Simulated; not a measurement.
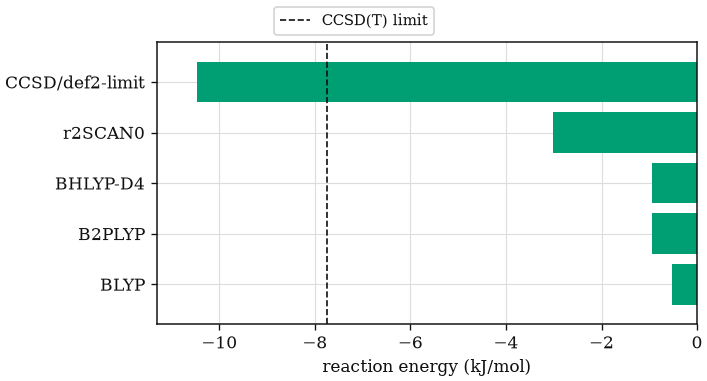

Electronic reaction energy of C₂H₉AsO₂Si (CO[As]([SiH3])OC) + SnH₄ ([SnH4]) → CH₇AsOSi (CO[AsH][SiH3]) + CH₆OSn (C[O][SnH3]) (SMILES in brackets) at several levels (functionals in def2-TZVPP unless a basis is named), isolated molecules at PBE0-D4 triple-zeta geometries, minima by their frequencies, no zero-point or thermal terms. The line is frozen-core CCSD(T) at the basis limit (MP2 extrapolated from triple and quadruple zeta, plus CCSD(T) less MP2 in a smaller set). B2PLYP holds a correlation term that converges slowly with the basis, so part of the distance to the limit is basis error. No dispersion term is added to r2SCAN0, B2PLYP and BLYP. Core potentials past Kr. The limit lies 9.4 kJ/mol from CCSD(T)/def2-TZVPP, so the line itself is uncertain by a part of that.

> What range do the values span, the line included?

From −10.5 kJ/mol (CCSD/def2-limit) to −0.5 kJ/mol (BLYP).

> What do zero-point energy and temperature add?

Zero-point change 3.1 kJ/mol; at 298.15 K and 1 bar the CCSD(T) limit plus thermal terms gives an enthalpy of reaction of −6.2 and a free energy of −14.9 kJ/mol (harmonic PBE0-D4 modes, ideal gas).

Note: no scalar relativity up to krypton; outer-core shells are correlated without core-valence functions, which makes the correlated values less sure; spin-orbit coupling is left out, and with Sn it can shift these values; one conformer of each flexible molecule.
